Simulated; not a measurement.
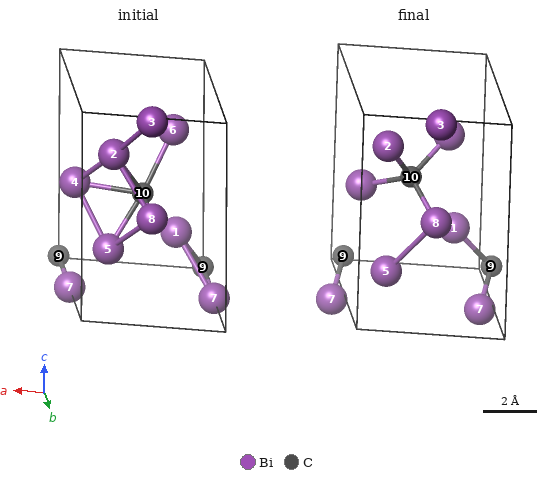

The structure of solid Bi4C (a generated structure, set up in P1) (coarse preliminary run) before (left) and after (right) a relaxation, at one scale.

A ball-and-stick model of the cell of the calculation, seen from a free direction.

Method: DFT PBE, scalar-relativistic, plane waves, PAW.

The input:
```yaml
crystal:
  lattice:
    - [-3.2227815351, 3.2176831902, 3.3028934455]
    - [3.2794615601, -3.1641496115, 3.3060398918]
    - [6.459699717, 6.3392894235, 0.1102136038]
  atoms:
    - { symbol: Bi, position: [0.2287677938, 0.2552914753, 0.2408633391] }
    - { symbol: Bi, position: [0.7450535319, 0.7723794621, 0.7425492533] }
    - { symbol: Bi, position: [0.5131725163, -0.0156359072, -0.0249714164] }
    - { symbol: Bi, position: [-0.0294425806, 0.5027645934, 0.5151181743] }
    - { symbol: Bi, position: [0.7739180483, 0.7360358522, 0.2767743565] }
    - { symbol: Bi, position: [0.2508280265, 0.2498033383, 0.7287651446] }
    - { symbol: Bi, position: [0.0019508782, 0.495779807, 1.0089236218] }
    - { symbol: Bi, position: [0.5075810056, -0.0388015424, 0.5031918614] }
    - { symbol: C, position: [0.0050653621, 0.023868043, 0.0160263265] }
    - { symbol: C, position: [0.5031054178, 0.5185148783, 0.4927593388] }
basis:
  ecutwfc: 420
kpoints:
  mp_grid: { grid: [4, 4, 4] }
hamiltonian:
  xc: pbe
scf:
  occupations: { method: gaussian, width: 0.2 }
  lower_state_search: "off"
output:
  forces: true
  stress: true
  eigenvalues: true
relax:
  adjacent_minimum: "off"
  f_tol: 0.025
  max_steps: 60
  cell: { stress_tol: 0.25 }
```

Command:
```bash
dft run input.yaml --threads 1 --pin off --max-ram 2560MiB --backend cpu --events-out ev --progress --plain --runs-dir out
```

Question: What changed between the two?

Answer: The run was cut off at its time limit before the relaxation converged, so the last structure is only a point on the way. After 6 geometry steps the energy has fallen by 197 meV per atom. The largest force component goes from 1.7 to 0.23 eV/Å. The pressure goes from 4.76 to 0.02 GPa. C10 moves most relative to the cell: 0.91 Å along [2 1 2]. Largest moves by element: C 0.91 Å, Bi 0.71 Å. The volume changes by +8.9 %, with a 5.626 → 5.789 Å (+2.9 %), b 5.630 → 5.957 Å (+5.8 %), c 9.051 → 9.163 Å (+1.2 %), α 88.3° → 91.5°, β 90.1° → 92.3°, γ 108.1° → 109.9°. Among the contacts that change: Bi5–C10 2.520 → 3.808 Å, Bi2–Bi8 2.889 → 3.551 Å, Bi2–Bi4 3.088 → 3.714 Å, Bi4–Bi5 2.887 → 3.506 Å. Bond angles that change, for instance: Bi4–Bi6–C10 61.5° → 84.9°, Bi1–C9–Bi7 69.1° → 84.5°, Bi3–C9–Bi7 76.2° → 89.9°. The space group stays P1 (No. 1).

Timing: the PBE cell relaxation behind this (10 atoms in its input) was stopped at its time limit after 8.7 min of wall time on one thread of Arm Neoverse V2, with a peak memory of 0.78 GiB. The host was shared, so the time is rough. The program was a development build.
